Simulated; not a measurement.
## SnF3: single-point calculation

System: SnF3 (P6₃/mmc, 8 atoms in the cell).
Method: DFT PBE, scalar-relativistic, plane waves, PAW, no spin polarisation.

The structure was made by swapping elements on the sites of another compound; it need not be a known phase. It belongs to a series of runs on one base structure; here: anti-Na3As type (P6_3/mmc, No. 194); cell x1. Figures and captions count atoms from 1; the log counts them from 0 in places.

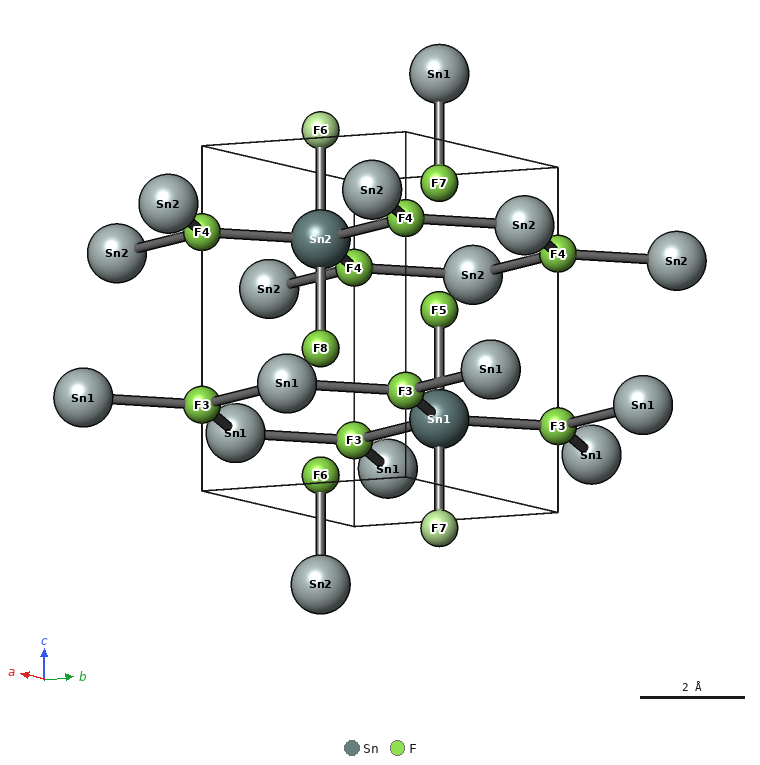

*The input geometry (ball-and-stick view of the cell of the calculation, seen at an oblique angle; neighbours outside the cell are drawn fainter; atoms are numbered from 1 in the order of the input).*

Near neighbours in the crystal (not all of them lie inside the picture): Sn has 5 F at 2.17 to 2.36 Å; F has 3 Sn at 2.36 Å; F has 1 Sn at 2.17 Å.

Input
```yaml
crystal:
  lattice:
    - [4.0861045517, 0.0, 0.0]
    - [-2.0430522758, 3.5386703443, 0.0]
    - [0.0, 0.0, 6.85953258]
  atoms:
    - { symbol: Sn, position: [0.3333333333, 0.6666666667, 0.25] }
    - { symbol: Sn, position: [0.6666666667, 0.3333333333, 0.75] }
    - { symbol: F, position: [0.0, 1.0, 0.25] }
    - { symbol: F, position: [0.0, 0.0, 0.75] }
    - { symbol: F, position: [0.3333333333, 0.6666666667, 0.5660895729] }
    - { symbol: F, position: [0.6666666667, 0.3333333333, 0.0660895729] }
    - { symbol: F, position: [0.3333333333, 0.6666666667, 0.9339104271] }
    - { symbol: F, position: [0.6666666667, 0.3333333333, 0.4339104271] }
basis:
  ecutwfc: 420
kpoints:
  mp_grid: { grid: [6, 6, 4] }
hamiltonian:
  xc: pbe
scf:
  occupations: { method: gaussian, width: 0.1 }
output:
  forces: true
  stress: true
  eigenvalues: true
```

Machine: 1 thread of Arm Neoverse V1, 24 GiB of memory available, shared host.

Launch command:
```bash
dft run input.yaml --threads 1 --pin off --max-ram 2560MiB --backend cpu --events-out ev --progress --plain --runs-dir out
```

The program's output
```
Engine: dft, aarch64-unknown-linux-gnu
Pseudopotentials: kind: paw
Pseudopotential: Sn, paw, valence charge 14, recommended cutoff 420 eV (normal), Sn.paw
Pseudopotential: F, paw, valence charge 7, recommended cutoff 420 eV (normal), F.paw
Functional definition: PBE
  parameter kappa = 0.804
  parameter beta = 0.06672455060314922
  exchange = pbe_x(kappa = kappa, mu = beta*pi^2/3)
  correlation = pbe_c(beta = beta)
Crystal: 8 atoms, lattice volume = 99.185 Å³
Basis set: ecut = 420 eV, 1943 PW (Γ), exchange–correlation on 60×60×96 points (8 copies of the dense FFT grid, shifted against one another)
Bands: 43, of which v1, the nominal top of the filled ones, is band 35 counted from 1 (34 counted from 0)
Symmetry: 24 space group operations
Space group: P63/mmc (ITA 194), of the structure as read, at distance tolerance 4.6e-5 Å
k-points: 21 of 144
Non-local potential: Sn, projectors of the file, l = 0: 2, l = 1: 2, l = 2: 2, l = 3: 2
Non-local potential: F, projectors of the file, l = 0: 2, l = 1: 2, l = 2: 1
PAW form: soft (Blöchl's): semilocal exchange-correlation on the pseudo side does not see the compensation charge
PAW one-centre angular grid: Sn, 590 points (default); XC on 64 Gauss nodes
PAW one-centre angular grid: F, 110 points (default); XC on 64 Gauss nodes
Initial density: superposition of atomic densities (neutral atoms: chi_scale 0, normalization atom), corrected by the library's trained network
Initial wavefunctions: pseudopotential atomic-orbital guess
Functional: x = pbe(κ = 0.804, μ = 0.2195149727645171), c = pbe(β = 0.06672455060314922)
SCF iter   1: F=—  HF=-16898.346317 eV  |F-HF|=—  |Δ(HF+E_count)|=         —  Δρ=3.53e-3  dr2=1.28e-2  ethr=1.77e-3  ⟨swp⟩=5.7  Hψ=3491  notcnv=0  defer=11
preconditioner: auto → LDOS  [metal: Δε(μ)=0.038 eV  Ē_g=18.602 eV  σ=0.100 eV  W_gap=0.21  n_scr=34 (ndim 8)  ℏωp=31.2 eV  f_vac=0.055  D(μ)=4.31/eV (n_scr^D=36)  β→1.0]
SCF iter   2: F=—  HF=-16898.345305 eV  |F-HF|=—  |Δ(HF+E_count)|=   1.01e-3  Δρ=2.18e-3  dr2=3.05e-3  ethr=1.82e-5  ⟨swp⟩=2.2  Hψ=1830  notcnv=0  defer=21
SCF iter   3: F=—  HF=-16898.345318 eV  |F-HF|=—  |Δ(HF+E_count)|=   1.31e-5  Δρ=8.82e-4  dr2=9.67e-4  ethr=4.35e-6  ⟨swp⟩=2.2  Hψ=1410  notcnv=0  defer=21
SCF iter   4: F=—  HF=-16898.344987 eV  |F-HF|=—  |Δ(HF+E_count)|=   3.30e-4  Δρ=4.92e-4  dr2=1.48e-4  ethr=1.38e-6  ⟨swp⟩=2.2  Hψ=1588  notcnv=0  defer=21
SCF iter   5: F=—  HF=-16898.344981 eV  |F-HF|=—  |Δ(HF+E_count)|=   6.15e-6  Δρ=1.53e-4  dr2=2.27e-5  ethr=2.11e-7  ⟨swp⟩=2.0  Hψ=1366  notcnv=0  defer=21
SCF iter   6: F=—  HF=-16898.344774 eV  |F-HF|=—  |Δ(HF+E_count)|=   2.07e-4  Δρ=6.47e-5  dr2=3.39e-6  ethr=3.24e-8  ⟨swp⟩=2.0  Hψ=1311  notcnv=0  defer=21
SCF iter   7: F=—  HF=-16898.344774 eV  |F-HF|=—  |Δ(HF+E_count)|=   2.21e-8  Δρ=2.03e-5  dr2=3.54e-7  ethr=4.84e-9  ⟨swp⟩=2.6  Hψ=1270  notcnv=0  defer=21
SCF iter   8: F=-16898.344774 eV  HF=-16898.344774 eV  |F-HF|=5.97e-10  |Δ(HF+E_count)|=   2.84e-8  Δρ=2.51e-6  dr2=2.63e-9  ethr=1.43e-10  ⟨swp⟩=9.5  Hψ=3851  notcnv=0
SCF 1 converged in 8 iterations: F = -16898.344774 eV  dr2 = 2.63e-9
  greatest PAW one-centre occupation: 0.994 electrons in one spin orbital (limit 2), on the Sn atom at site 1 (counted from 0), in its partial waves of l = 2
SCF converged after 8 iterations
Free energy (F): -16898.344774 eV
Harris-Foulkes:  -16898.344774 eV  (|F-HF|=5.97e-10)
Internal energy: -16898.322809 eV  (E = F + TS)
E sigma→0 (E₀):  -16898.333791 eV
Entropy (-TS):   -0.021965 eV (-2.746 meV/atom)
Fermi energy:    7.800664 eV
--- Per-component energies (eV) ---
  E_band       = -333.602540
  E_kinetic    = 1606.660713
  E_local      = -4552.444570  (includes V_loc(G=0)·N_el)
  E_nonlocal   = 376.959021
  E_hartree    = 2073.965375
  E_xc         = -1239.916455
  E_vxc        = -800.737335  (∫ρ·V_xc dr)
  E_paw        = -9478.934810  (= ΣΔE_a)
  E_vpaw       = -1111.981732  (= ΣTr[D̂ρ^β])
  E_aug_tail   = 0.012313  (compensation charges beyond the density's cutoff)
  E_ewald      = -5684.624396
  E_smearing   = -0.021965  (= −TS)
  E_closure    = 0.000000  (closes the sum)
  Σ components = -16898.344774   (vs F -16898.344774, Δ=0.00e0)
--- Forces (eV/Å), atoms counted from 1 ---
  atom   1  Sn    -0.00000000     0.00000000     0.00000000
  atom   2  Sn     0.00000000    -0.00000000     0.00000000
  atom   3  F     -0.00000000     0.00000000     0.00000000
  atom   4  F     -0.00000000    -0.00000000     0.00000000
  atom   5  F      0.00000000    -0.00000000    -0.00618260
  atom   6  F     -0.00000000     0.00000000    -0.00618260
  atom   7  F      0.00000000    -0.00000000     0.00618260
  atom   8  F     -0.00000000     0.00000000     0.00618260
  max |Σ_I F_I| component: 2.31e-17 eV/Å
--- Stress (GPa, compression-positive) ---
       -0.072442      -0.000000       0.000000
       -0.000000      -0.072442       0.000000
        0.000000       0.000000       0.063253
  P = ⅓ Tr σ = -0.0272 GPa (-0.272 kbar)
--- Band table (eV; the first three rows and the last of 21) ---
  k-point 0: bands = ["-16.0447", "-15.7564", "-15.3556", "-15.3158", "-14.8385", "-14.4661", "-13.8094", "-13.8094", "-13.8086", "-13.8086", "-13.7194", "-13.7194", "-13.7003", "-13.7003", "-13.2910", "-13.1278", "-0.1314", "2.3851", "2.4828", "2.4828", "2.5076", "2.5962", "2.5962", "2.8283", "2.8283", "3.1086", "3.2782", "3.2782", "3.6374", "4.2609", "4.3095", "4.5190", "4.5190", "4.5615", "4.5615", "7.8697", "12.9723", "12.9723", "13.5470", "14.2285", "14.2285", "16.1362", "18.2454"]
  k-point 1: bands = ["-15.9810", "-15.7503", "-15.3973", "-15.3848", "-14.7806", "-14.5362", "-13.8094", "-13.8094", "-13.8089", "-13.8089", "-13.7164", "-13.7164", "-13.7030", "-13.7030", "-13.2347", "-13.1242", "0.1013", "1.7933", "2.5021", "2.5139", "2.5139", "2.6185", "2.6185", "2.8428", "2.8428", "3.0448", "3.1818", "3.1818", "3.5901", "3.8285", "4.5375", "4.5375", "4.5647", "4.5647", "5.5032", "7.6344", "13.1491", "13.1491", "13.7583", "14.0351", "14.0351", "15.4882", "18.9661"]
  k-point 2: bands = ["-15.8318", "-15.8318", "-15.4414", "-15.4414", "-14.6668", "-14.6668", "-13.8093", "-13.8093", "-13.8093", "-13.8093", "-13.7095", "-13.7095", "-13.7095", "-13.7095", "-13.1511", "-13.1511", "0.7815", "0.7815", "2.5849", "2.5849", "2.5849", "2.5849", "2.7826", "2.7826", "2.9797", "2.9797", "2.9797", "2.9797", "3.6485", "3.6485", "4.5613", "4.5613", "4.5613", "4.5613", "6.8089", "6.8089", "13.5841", "13.5841", "13.5841", "13.5841", "14.4636", "14.4636", "20.3378"]
  k-point 20: bands = ["-15.5234", "-15.5234", "-15.3211", "-15.3211", "-15.1855", "-15.1855", "-13.7342", "-13.7342", "-13.7185", "-13.7185", "-13.7159", "-13.7159", "-13.5623", "-13.5623", "-13.2535", "-13.2535", "-0.3447", "-0.3447", "1.1623", "1.1623", "2.1527", "2.1527", "2.6418", "2.6418", "3.7728", "3.7728", "3.8599", "3.8599", "4.1952", "4.1952", "4.3750", "4.3750", "4.9253", "4.9253", "8.1498", "8.1498", "12.8697", "12.8697", "13.5226", "13.5226", "15.4974", "15.4974", "18.8153"]
```

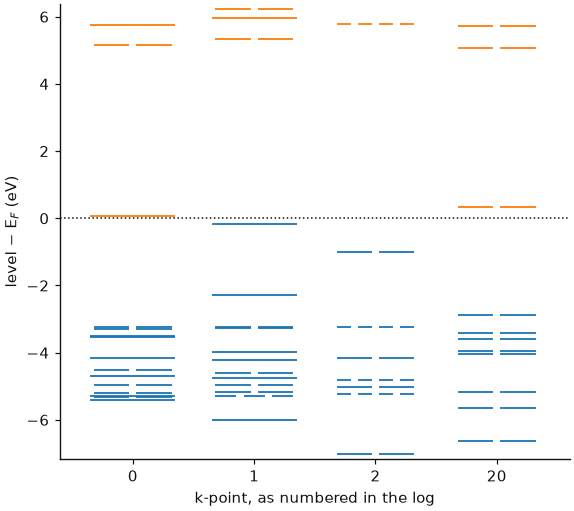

*Kohn–Sham levels near the Fermi level (dotted) at the few k-points that the log prints; levels within 0.02 eV of each other stand side by side.*

The system is metallic on the full mesh.

Results in brief

```tsv
quantity	value
outcome	converged
space group (tolerance 0.01 Å)	P6₃/mmc (194)
electrons treated	70
free energy	−16898.3448 eV
Fermi energy	7.801 eV
gap on the k-point mesh	none (metallic)
pressure	−0.03 GPa
largest force (length of the vector)	0.006 eV/Å
wall time	6 s
peak memory	0.37 GiB
```
